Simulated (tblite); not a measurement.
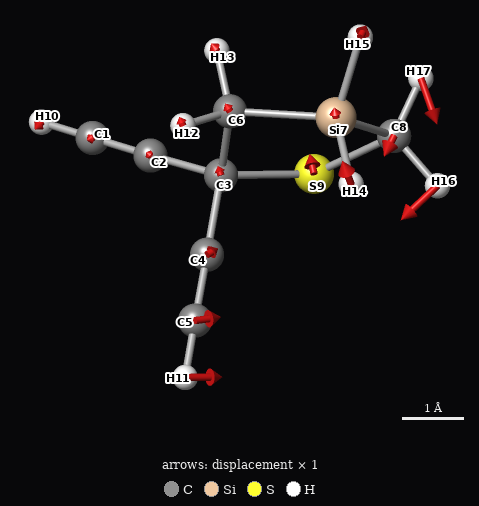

A relaxation of C7H8SSi. The starting structure is drawn; red arrows show the displacements, at their true length. The two geometries are superimposed by the best rigid fit.

The picture is a ball-and-stick view, seen at a tilt.

Level of theory: GFN2-xTB geometry optimisation, gas phase in tblite. 

> Which element moves most?

Hydrogen: up to 0.85 Å, against 0.51 Å for carbon.

> What did the optimiser do to the structure, and how much energy did it gain?

Over 119 geometry steps the energy falls by 10.9 kcal/mol. The atom that moves furthest after the best rigid fit is H16 (0.85 Å). Largest moves by element: H 0.85 Å, C 0.51 Å, S 0.36 Å, Si 0.18 Å. Among the contacts that change: C3–S9 1.809 → 1.875 Å, C6–Si7 1.849 → 1.906 Å, Si7–C8 1.865 → 1.912 Å, C2–C3 1.485 → 1.447 Å. Among the angles between lasting bonds that change: C3–S9–C8 107.1° → 95.8°, S9–C8–H17 112.8° → 106.0°, H16–C8–H17 114.7° → 108.3°. Among other motions, torsion angles change about C8–S9 by about 30°, Si7–C8 by about 25°, C3–S9 by about 25°.

Cost: the GFN2-xTB geometry optimisation behind this (17 atoms in its input) took 1.7 s (wall time) on one thread of Arm Neoverse N1, with a peak memory of 0.18 GiB. The host was shared with other jobs.
